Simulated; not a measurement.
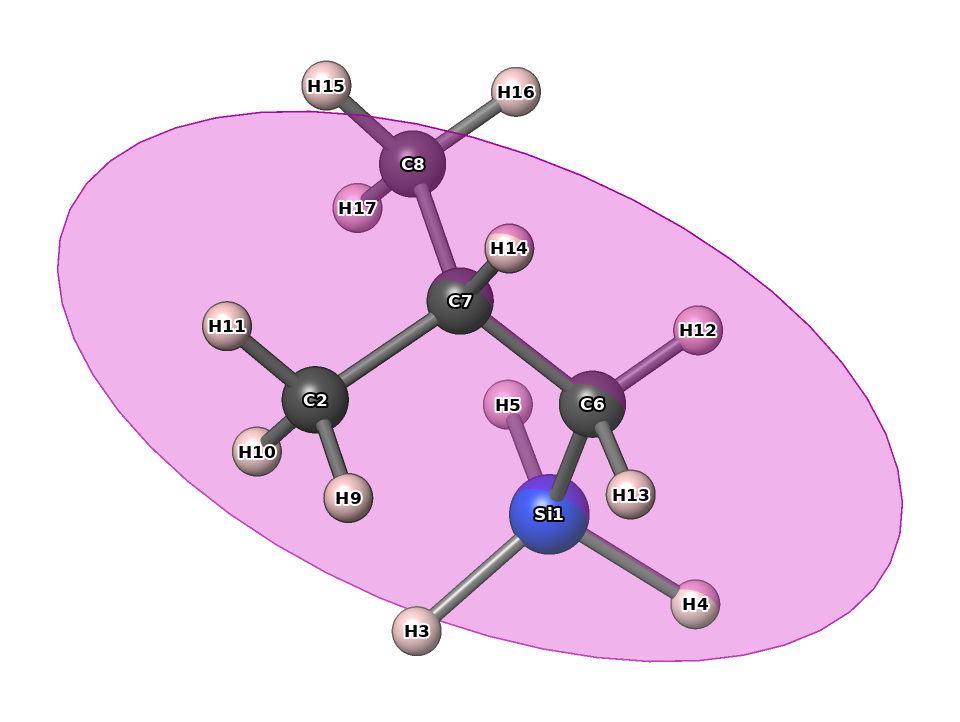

A disc through the centre of mass is drawn in. Distant atoms are faded towards the background colour. Computed geometry: PBE0-D4/def2-TZVP optimisation.

> Is the plane of the disc a mirror plane of the structure?

Yes. The reflection leaves Si1, H4, C6, C7, H14 in place and moves C2 ↔ C8; H3 ↔ H5; H9 ↔ H16; H10 ↔ H17; H11 ↔ H15; H12 ↔ H13. The point group is Cs.

Timing: the PBE0-D4/def2-TZVP run behind this (17 atoms in its input) took 73 s (wall time) on 8 threads of Arm Neoverse V1. The host was shared, and the program was a development build.
